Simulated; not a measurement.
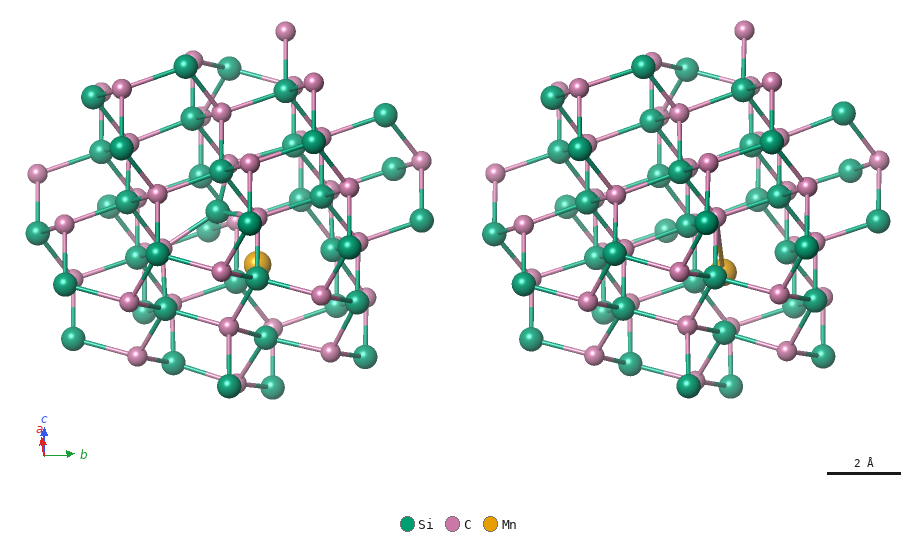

Two geometries of a defect cell of composition Si$_{128}$C$_{127}$Mn, drawn at one scale. One is the start of a relaxation, the other its converged end. Style: ball-and-stick. Shown: the atoms within 5.8 Å of the atom that moves most (axes of the cell of the calculation (origin shifted)), from a free direction.

These are results of DFT, PBEsol, PAW, plane waves, not measurements. Set-up: plane-wave cutoff 420 eV; k-point mesh 1 × 1 × 1; mesh shifted by (0.25, 0.25, 0.25); collinear spin; atoms relaxed in a fixed cell; force threshold 0.03 eV/Å; at most 80 steps.

**Which one is relaxed?**

The left one is the relaxed one. The energy falls by 6.938 eV per cell of the calculation in 9 geometry steps. Largest force component: 7.9 eV/Å at the start, 0.023 eV/Å at the end. The largest move is that of a Si atom, 0.58 Å roughly along [3 −2 1]. By element the largest moves are Si 0.58 Å, Mn 0.38 Å, C 0.12 Å. The lattice vectors keep their values. Some distances before and after: Si–Si 3.091 → 3.679 Å, Si–Si 3.087 → 2.686 Å, Si–Si 3.072 → 2.680 Å, Si–Si 3.025 → 2.690 Å. Bond angles that change, for instance: Si–C–Si 108.8° → 91.9°, C–Si–C 110.6° → 121.2°, C–Si–C 111.0° → 120.1°. The run took 92 s on 1 × NVIDIA GB300 Max-Q with 8 threads of Arm Neoverse-V2, peak memory 3.1 GiB.
